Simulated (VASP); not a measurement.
# Optical-spectrum calculation, with input and output: KClO$_{2}$ (part 3 of 4)

The same run, continued: KClO$_{2}$ (8 atoms in the cell); Kohn-Sham DFT of a periodic cell, LAK, VASP PAW PBE potentials, gw, no spin polarisation (VASP 6.6.1); cutoff 600 eV, 6×6×4 k-mesh, fermi-dirac of 0.1 eV. The structure derives from an entry of the Crystallography Open Database.

Geometry of the input (Å; fractional positions):
```
3.0723  -3.1899  0.0000
3.0723  3.1899  0.0000
0.0000  0.0000  7.3755
K  0.0000  0.0000  0.5000
K  0.0000  0.0000  0.0000
Cl 0.4686  0.5314  0.7500
Cl 0.5314  0.4686  0.2500
O  0.8816  0.5310  0.2500
O  0.1184  0.4690  0.7500
O  0.5310  0.8816  0.7500
O  0.4690  0.1184  0.2500
```

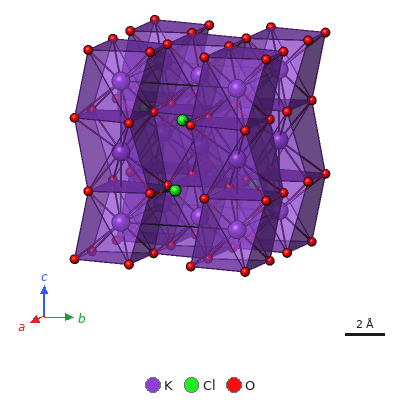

*The structure (polyhedral view of the cell 2 times as large as that of the calculation, set on its symmetry axes, seen slightly off an axis; polyhedra are completed across the faces of the cell).*

Parts of OUTCAR, continued:
```
    28.49080     0.34164     0.38499     0.40844     0.00000    -0.00000     0.00000
    29.03870     0.40662     0.44587     0.47313     0.00000    -0.00000     0.00000
    29.58660     0.45473     0.49216     0.51745     0.00000    -0.00000     0.00000
    30.13450     0.49174     0.53075     0.55610     0.00000    -0.00000     0.00000
    30.68240     0.52672     0.56331     0.59064     0.00000    -0.00000     0.00000
    31.23029     0.55711     0.59141     0.61757     0.00000    -0.00000     0.00000
    31.77819     0.58244     0.61619     0.64061     0.00000    -0.00000     0.00000
    32.32609     0.60689     0.63854     0.66253     0.00000    -0.00000     0.00000
    32.87399     0.62658     0.65864     0.67996     0.00000    -0.00000     0.00000
    33.42189     0.64455     0.67618     0.69868     0.00000    -0.00000     0.00000
    33.96979     0.66085     0.69233     0.71632     0.00000    -0.00000     0.00000
    34.51769     0.67549     0.70684     0.73025     0.00000    -0.00000     0.00000
    35.06559     0.68622     0.71967     0.73690     0.00000    -0.00000     0.00000
    35.61349     0.69622     0.73253     0.74389     0.00000    -0.00000     0.00000
    36.16139     0.71108     0.74391     0.75818     0.00000    -0.00000     0.00000
    36.70929     0.72414     0.75502     0.77117     0.00000    -0.00000     0.00000
    37.25719     0.73582     0.76532     0.78162     0.00000    -0.00000     0.00000
    37.80509     0.74604     0.77511     0.78979     0.00000    -0.00000     0.00000
    38.35299     0.75566     0.78239     0.79594     0.00000    -0.00000     0.00000
    38.90089     0.76450     0.78696     0.80316     0.00000    -0.00000     0.00000
    39.44879     0.77273     0.79411     0.81154     0.00000    -0.00000     0.00000
    39.99669     0.78053     0.80209     0.81806     0.00000    -0.00000     0.00000
    40.54459     0.78794     0.80978     0.82490     0.00000    -0.00000     0.00000
    41.09249     0.79469     0.81649     0.83044     0.00000    -0.00000     0.00000
    41.64039     0.80209     0.82306     0.83592     0.00000    -0.00000     0.00000
    42.18829     0.80793     0.82816     0.84138     0.00000    -0.00000     0.00000
    42.73619     0.81371     0.83340     0.84709     0.00000    -0.00000     0.00000
    43.28409     0.81937     0.83736     0.85294     0.00000    -0.00000     0.00000
    43.83199     0.82433     0.84272     0.85700     0.00000    -0.00000     0.00000
    44.37989     0.82843     0.84708     0.86003     0.00000    -0.00000     0.00000
    44.92779     0.83293     0.85119     0.86393     0.00000    -0.00000     0.00000
    45.47569     0.83831     0.85586     0.86847     0.00000    -0.00000     0.00000
    46.02359     0.84312     0.86026     0.87257     0.00000    -0.00000     0.00000
    46.57149     0.84759     0.86432     0.87636     0.00000    -0.00000     0.00000
    47.11939     0.85181     0.86814     0.87992     0.00000    -0.00000     0.00000
    47.66729     0.85582     0.87178     0.88330     0.00000    -0.00000     0.00000
    48.21519     0.85965     0.87524     0.88652     0.00000    -0.00000     0.00000
    48.76309     0.86331     0.87854     0.88958     0.00000    -0.00000     0.00000
    49.31099     0.86681     0.88171     0.89252     0.00000    -0.00000     0.00000
    49.85889     0.87017     0.88474     0.89532     0.00000    -0.00000     0.00000
    50.40679     0.87339     0.88764     0.89801     0.00000    -0.00000     0.00000
    50.95469     0.87648     0.89043     0.90058     0.00000    -0.00000     0.00000
    51.50259     0.87946     0.89311     0.90306     0.00000    -0.00000     0.00000
    52.05049     0.88232     0.89568     0.90543     0.00000    -0.00000     0.00000
    52.59839     0.88507     0.89816     0.90771     0.00000    -0.00000     0.00000
    53.14629     0.88773     0.90054     0.90991     0.00000    -0.00000     0.00000
    53.69419     0.89029     0.90284     0.91202     0.00000    -0.00000     0.00000
    54.24209     0.89275     0.90505     0.91406     0.00000    -0.00000     0.00000

  frequency dependent IMAGINARY DIELECTRIC FUNCTION (independent particle, no local field effects) current-current
     E(ev)      X         Y         Z        XY        YZ        ZX
  --------------------------------------------------------------------------------------------------------------
     0.00000    15.95592    10.28566     7.70552     0.00000    -0.00000     0.00000
     0.54790     0.80465     0.51767     0.38791     0.00000    -0.00000     0.00000
     1.09580     0.41302     0.26411     0.19814     0.00000    -0.00000     0.00000
     1.64370     0.28815     0.18238     0.13736     0.00000    -0.00000     0.00000
     2.19160     0.23125     0.14426     0.10996     0.00000    -0.00000     0.00000
     2.73950     0.20357     0.12471     0.09908     0.00000    -0.00000     0.00000
     3.28740     0.19480     0.11724     0.12064     0.00000    -0.00000     0.00000
     3.83530     0.21575     0.13409     0.33353     0.00000    -0.00000     0.00000
     4.38320     0.25420     0.22877     0.44496     0.00000     0.00000     0.00000
     4.93110     0.36462     0.31053     0.29871     0.00000     0.00000     0.00000
     5.47900     1.15460     0.71222     0.23035     0.00000    -0.00000     0.00000
     6.02690     3.38131     1.35352     0.36919     0.00000    -0.00000     0.00000
     6.57480     5.48439     1.66905     0.75504     0.00000     0.00000     0.00000
     7.12270     4.73059     0.99392     0.39635     0.00000    -0.00000     0.00000
     7.67060     2.98082     0.76605     0.45430     0.00000    -0.00000     0.00000
     8.21850     2.62551     0.86077     0.83074     0.00000    -0.00000     0.00000
     8.76640     1.88492     0.77430     0.64207     0.00000    -0.00000     0.00000
     9.31430     1.21190     0.76103     0.68035     0.00000     0.00000     0.00000
     9.86220     1.97409     2.01838     0.86848     0.00000    -0.00000     0.00000
    10.41010     3.53798     3.63544     1.57794     0.00000    -0.00000     0.00000
    10.95800     4.26667     4.44437     2.50105     0.00000     0.00000     0.00000
    11.50590     2.78459     2.48548     2.00811     0.00000     0.00000     0.00000
    12.05380     1.88362     1.72599     1.60656     0.00000    -0.00000     0.00000
    12.60170     2.73429     2.35965     2.23808     0.00000     0.00000     0.00000
    13.14960     2.18961     2.12708     1.96835     0.00000    -0.00000     0.00000
    13.69750     1.93877     1.56846     1.47158     0.00000    -0.00000     0.00000
    14.24540     1.63627     1.38852     0.82795     0.00000     0.00000     0.00000
    14.79330     1.02143     0.88480     0.70957     0.00000     0.00000     0.00000
    15.34120     0.85885     0.74463     0.73482     0.00000    -0.00000     0.00000
    15.88910     0.84520     0.91420     0.96348     0.00000    -0.00000     0.00000
    16.43700     0.98646     1.34934     0.90835     0.00000     0.00000     0.00000
    16.98490     0.73898     1.11290     0.91642     0.00000    -0.00000     0.00000
    17.53280     0.51458     0.70070     0.78313     0.00000    -0.00000     0.00000
    18.08070     0.40094     0.49138     0.56191     0.00000     0.00000     0.00000
    18.62860     0.34161     0.40402     0.40605     0.00000    -0.00000     0.00000
    19.17650     0.52498     0.51351     0.58796     0.00000     0.00000     0.00000
    19.72440     0.50142     0.67550     0.97708     0.00000     0.00000     0.00000
    20.27230     0.46176     0.89741     1.54880     0.00000    -0.00000     0.00000
    20.82020     1.04915     1.32043     1.48066     0.00000    -0.00000     0.00000
    21.36810     1.60096     1.51932     1.28557     0.00000    -0.00000     0.00000
    21.91600     0.83679     1.02476     1.03380     0.00000     0.00000     0.00000
    22.46390     0.86076     1.06976     1.24512     0.00000    -0.00000     0.00000
    23.01180     1.40966     1.59993     1.75951     0.00000     0.00000     0.00000
    23.55970     1.92085     1.46698     1.63096     0.00000     0.00000     0.00000
    24.10760     1.11720     0.81618     0.69038     0.00000    -0.00000     0.00000
    24.65550     0.42692     0.46140     0.20357     0.00000    -0.00000     0.00000
    25.20340     0.24897     0.26511     0.23401     0.00000    -0.00000     0.00000
    25.75130     0.29821     0.23297     0.46169     0.00000    -0.00000     0.00000
    26.29920     0.29331     0.25772     0.37213     0.00000    -0.00000     0.00000
    26.84710     0.19193     0.23113     0.26726     0.00000     0.00000     0.00000
    27.39500     0.10900     0.11848     0.10085     0.00000    -0.00000     0.00000
    27.94290     0.02999     0.03059     0.03067     0.00000    -0.00000     0.00000
    28.49080     0.01397     0.01487     0.01397     0.00000     0.00000     0.00000
    29.03870     0.00940     0.00929     0.01172     0.00000    -0.00000     0.00000
    29.58660     0.00997     0.00701     0.01048     0.00000     0.00000     0.00000
    30.13450     0.00750     0.00511     0.00650     0.00000    -0.00000     0.00000
    30.68240     0.00586     0.00445     0.00692     0.00000    -0.00000     0.00000
    31.23029     0.00619     0.00343     0.00959     0.00000    -0.00000     0.00000
    31.77819     0.00519     0.00286     0.00647     0.00000     0.00000     0.00000
    32.32609     0.00568     0.00231     0.00779     0.00000     0.00000     0.00000
    32.87399     0.00777     0.00252     0.00605     0.00000     0.00000     0.00000
    33.42189     0.00705     0.00246     0.00536     0.00000    -0.00000     0.00000
    33.96979     0.00918     0.00268     0.00592     0.00000     0.00000     0.00000
    34.51769     0.00892     0.00318     0.01115     0.00000     0.00000     0.00000
    35.06559     0.00922     0.00258     0.01151     0.00000    -0.00000     0.00000
    35.61349     0.00485     0.00233     0.00682     0.00000    -0.00000     0.00000
    36.16139     0.00194     0.00245     0.00230     0.00000     0.00000     0.00000
    36.70929     0.00148     0.00273     0.00252     0.00000     0.00000     0.00000
    37.25719     0.00152     0.00232     0.00328     0.00000     0.00000     0.00000
    37.80509     0.00174     0.00423     0.00511     0.00000     0.00000     0.00000
    38.35299     0.00181     0.00633     0.00517     0.00000     0.00000     0.00000
    38.90089     0.00176     0.00550     0.00252     0.00000    -0.00000     0.00000
    39.44879     0.00186     0.00271     0.00244     0.00000    -0.00000     0.00000
    39.99669     0.00185     0.00182     0.00218     0.00000     0.00000     0.00000
    40.54459     0.00181     0.00122     0.00205     0.00000    -0.00000     0.00000
    41.09249     0.00123     0.00157     0.00237     0.00000    -0.00000     0.00000
    41.64039     0.00148     0.00178     0.00173     0.00000     0.00000     0.00000
    42.18829     0.00213     0.00273     0.00136     0.00000    -0.00000     0.00000
    42.73619     0.00181     0.00249     0.00054     0.00000    -0.00000     0.00000
    43.28409     0.00173     0.00194     0.00098     0.00000     0.00000     0.00000
    43.83199     0.00251     0.00146     0.00241     0.00000    -0.00000     0.00000
    44.37989     0.00202     0.00149     0.00174     0.00000     0.00000     0.00000
    44.92779     0.00072     0.00080     0.00072     0.00000    -0.00000     0.00000
    45.47569     0.00023     0.00025     0.00023     0.00000    -0.00000     0.00000
    46.02359     0.00016     0.00016     0.00016     0.00000    -0.00000     0.00000
    46.57149     0.00014     0.00014     0.00014     0.00000    -0.00000     0.00000
    47.11939     0.00012     0.00012     0.00012     0.00000    -0.00000     0.00000
    47.66729     0.00011     0.00011     0.00011     0.00000    -0.00000     0.00000
    48.21519     0.00010     0.00010     0.00010     0.00000    -0.00000     0.00000
    48.76309     0.00009     0.00009     0.00009     0.00000    -0.00000     0.00000
    49.31099     0.00009     0.00008     0.00009     0.00000    -0.00000     0.00000
    49.85889     0.00008     0.00008     0.00008     0.00000    -0.00000     0.00000
    50.40679     0.00007     0.00007     0.00008     0.00000    -0.00000     0.00000
    50.95469     0.00007     0.00007     0.00007     0.00000    -0.00000     0.00000
    51.50259     0.00006     0.00006     0.00007     0.00000    -0.00000     0.00000
    52.05049     0.00006     0.00006     0.00006     0.00000    -0.00000     0.00000
    52.59839     0.00006     0.00006     0.00006     0.00000    -0.00000     0.00000
    53.14629     0.00005     0.00005     0.00005     0.00000    -0.00000     0.00000
    53.69419     0.00005     0.00005     0.00005     0.00000    -0.00000     0.00000
    54.24209     0.00005     0.00005     0.00005     0.00000    -0.00000     0.00000

  frequency dependent      REAL DIELECTRIC FUNCTION (independent particle, no local field effects) current-current
     E(ev)        X           Y           Z          XY          YZ          ZX
  --------------------------------------------------------------------------------------------------------------
     0.00000     3.18429     2.40825     2.05498     0.00000    -0.00000     0.00000
     0.54790     3.19364     2.41287     2.05856     0.00000    -0.00000     0.00000
     1.09580     3.22243     2.42709     2.06973     0.00000    -0.00000     0.00000
     1.64370     3.27285     2.45195     2.08988     0.00000    -0.00000     0.00000
     2.19160     3.34916     2.48957     2.12233     0.00000    -0.00000     0.00000
     2.73950     3.45901     2.54399     2.17585     0.00000    -0.00000     0.00000
     3.28740     3.61698     2.62392     2.28217     0.00000    -0.00000     0.00000
     3.83530     3.84442     2.74802     2.36408     0.00000    -0.00000     0.00000
     4.38320     4.16429     2.89624     2.08214     0.00000    -0.00000     0.00000
     4.93110     4.77772     3.04563     2.20839     0.00000     0.00000     0.00000
     5.47900     5.82629     3.40503     2.15226     0.00000    -0.00000     0.00000
     6.02690     6.60187     3.36587     2.50635     0.00000    -0.00000     0.00000
     6.57480     3.90048     2.30770     2.25239     0.00000     0.00000     0.00000
     7.12270     1.51447     2.12934     2.09116     0.00000    -0.00000     0.00000
     7.67060     0.85332     2.32790     2.41728     0.00000    -0.00000     0.00000
     8.21850     1.02023     2.63213     2.42427     0.00000     0.00000     0.00000
     8.76640     1.03852     2.70097     2.25753     0.00000     0.00000     0.00000
     9.31430     1.80282     3.35358     2.43397     0.00000     0.00000     0.00000
     9.86220     3.15846     4.53691     2.77776     0.00000     0.00000     0.00000
    10.41010     2.40050     3.09175     3.07688     0.00000     0.00000     0.00000
    10.95800     1.02975     1.51813     2.09424     0.00000    -0.00000     0.00000
    11.50590    -0.19477     0.06607     1.60762     0.00000     0.00000     0.00000
    12.05380     0.50656     0.77377     1.55992     0.00000     0.00000     0.00000
    12.60170     0.46426     0.80661     1.54283     0.00000    -0.00000     0.00000
    13.14960    -0.02382     0.32111     0.50924     0.00000    -0.00000     0.00000
    13.69750    -0.15279     0.22409     0.30438     0.00000     0.00000     0.00000
    14.24540    -0.32322     0.13340     0.48247     0.00000     0.00000     0.00000
    14.79330    -0.32455     0.21470     0.81198     0.00000    -0.00000     0.00000
    15.34120     0.04237     0.63068     0.99259     0.00000    -0.00000     0.00000
    15.88910     0.30043     0.99630     1.13406     0.00000    -0.00000     0.00000
    16.43700     0.20730     0.69932     0.88355     0.00000    -0.00000     0.00000
    16.98490     0.11507     0.36704     0.89932     0.00000     0.00000     0.00000
    17.53280     0.22043     0.27835     0.80902     0.00000     0.00000     0.00000
    18.08070     0.42366     0.53405     0.81160     0.00000     0.00000     0.00000
    18.62860     0.67614     0.80624     1.13529     0.00000     0.00000     0.00000
    19.17650     0.80382     1.01816     1.48407     0.00000    -0.00000     0.00000
    19.72440     0.87929     1.21304     1.70520     0.00000     0.00000     0.00000
    20.27230     1.07350     1.27643     1.30485     0.00000    -0.00000     0.00000
    20.82020     1.58394     1.27665     0.78387     0.00000     0.00000     0.00000
    21.36810     0.54003     0.68326     0.69465     0.00000     0.00000     0.00000
    21.91600     0.32960     0.36205     0.63922     0.00000    -0.00000     0.00000
    22.46390     0.82706     0.84449     0.95132     0.00000    -0.00000     0.00000
    23.01180     0.97438     0.59598     0.53968     0.00000    -0.00000     0.00000
    23.55970     0.18658    -0.27030    -0.28578     0.00000    -0.00000     0.00000
    24.10760    -0.78201    -0.45208    -0.65228     0.00000    -0.00000     0.00000
    24.65550    -0.44055    -0.24172    -0.12158     0.00000     0.00000     0.00000
    25.20340    -0.03945    -0.01014     0.27607     0.00000    -0.00000     0.00000
    25.75130     0.08765     0.13423     0.32203     0.00000    -0.00000     0.00000
    26.29920     0.09260     0.20419     0.16055     0.00000     0.00000     0.00000
    26.84710     0.12978     0.20133     0.12829     0.00000     0.00000     0.00000
    27.39500     0.14386     0.18641     0.19700     0.00000     0.00000     0.00000
    27.94290     0.25596     0.29853     0.31724     0.00000     0.00000     0.00000
    28.49080     0.34172     0.38508     0.40857     0.00000     0.00000     0.00000
    29.03870     0.40667     0.44593     0.47318     0.00000     0.00000     0.00000
    29.58660     0.45472     0.49220     0.51747     0.00000     0.00000     0.00000
    30.13450     0.49174     0.53077     0.55614     0.00000     0.00000     0.00000
    30.68240     0.52671     0.56332     0.59065     0.00000     0.00000     0.00000
    31.23029     0.55708     0.59142     0.61753     0.00000     0.00000     0.00000
    31.77819     0.58242     0.61619     0.64061     0.00000     0.00000     0.00000
    32.32609     0.60686     0.63854     0.66250     0.00000     0.00000     0.00000
    32.87399     0.62651     0.65863     0.67994     0.00000     0.00000     0.00000
    33.42189     0.64450     0.67617     0.69867     0.00000     0.00000     0.00000
    33.96979     0.66077     0.69232     0.71630     0.00000     0.00000     0.00000
    34.51769     0.67541     0.70682     0.73018     0.00000     0.00000     0.00000
    35.06559     0.68613     0.71965     0.73683     0.00000    -0.00000     0.00000
    35.61349     0.69618     0.73251     0.74386     0.00000     0.00000     0.00000
    36.16139     0.71106     0.74389     0.75817     0.00000     0.00000     0.00000
    36.70929     0.72411     0.75500     0.77115     0.00000     0.00000     0.00000
    37.25719     0.73579     0.76531     0.78160     0.00000    -0.00000     0.00000
    37.80509     0.74600     0.77508     0.78975     0.00000    -0.00000     0.00000
    38.35299     0.75563     0.78234     0.79590     0.00000    -0.00000     0.00000
    38.90089     0.76447     0.78692     0.80315     0.00000     0.00000     0.00000
    39.44879     0.77270     0.79409     0.81152     0.00000     0.00000     0.00000
    39.99669     0.78049     0.80207     0.81804     0.00000     0.00000     0.00000
    40.54459     0.78790     0.80976     0.82488     0.00000     0.00000     0.00000
    41.09249     0.79466     0.81647     0.83042     0.00000    -0.00000     0.00000
    41.64039     0.80206     0.82304     0.83590     0.00000     0.00000     0.00000
    42.18829     0.80790     0.82813     0.84136     0.00000     0.00000     0.00000
    42.73619     0.81367     0.83337     0.84708     0.00000     0.00000     0.00000
    43.28409     0.81934     0.83734     0.85293     0.00000    -0.00000     0.00000
    43.83199     0.82429     0.84270     0.85698     0.00000    -0.00000     0.00000
    44.37989     0.82839     0.84706     0.86002     0.00000    -0.00000     0.00000
    44.92779     0.83291     0.85117     0.86392     0.00000     0.00000     0.00000
    45.47569     0.83829     0.85585     0.86846     0.00000     0.00000     0.00000
```

The VASP run behind this (8 atoms in its input) took 11 min of wall time on one MPI rank of Intel Xeon 6975P-C (Granite Rapids). The command was `mpirun -np 1 vasp_std > vasp.out`. The host was shared, so the time is rough.
